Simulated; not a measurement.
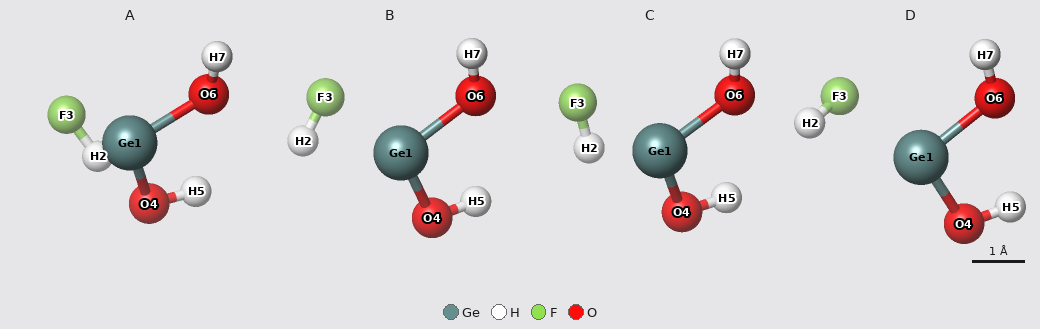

4 geometries from one relaxation of GeH₃O₂F, in shuffled order. A ball-and-stick model, seen at a tilt.

The run was meant to prepare an end point of a later path (reaction) calculation, from a guessed geometry; whether the relaxed structure still is that end point isn't judged here.

Computed with RKS PBE/def2-SVP. Set-up: no spin polarisation; force threshold 0.03 eV/Å; at most 50 steps.

Q: Order the frames from highest to lowest energy.

A: D, B, C, A. They are steps 0, 10, 13, 23, at +43.4 kJ/mol, +39.8 kJ/mol, +27.4 kJ/mol relative to the last. After 20 accepted moves (23 points after the start) the energy has fallen by 43.4 kJ/mol. The largest force component goes from 0.19 to 0.019 eV/Å. The line search rejected the trial steps at points 1, 8, 16 of the run, counted from 0. The largest move after the best rigid fit is that of H2, 1.48 Å. By element the largest moves are H 1.48 Å, O 0.81 Å, F 0.57 Å, Ge 0.45 Å. Among the contacts that change: H2–O4 3.605 → 1.493 Å, Ge1–H2 2.750 → 2.205 Å, Ge1–F3 2.877 → 2.363 Å, Ge1–O4 1.801 → 1.903 Å. Bond angles that change, for instance: O4–Ge1–O6 94.6° → 89.9°, Ge1–O4–H5 109.0° → 106.4°. Cost: 44 s on 2 threads of Arm Neoverse V1, on a shared host, peak memory 0.12 GiB.

Limits of the set-up: the start holds two separate molecules, 2.7 Å apart at their closest, whose relative position is a soft coordinate and is computed without a dispersion correction.
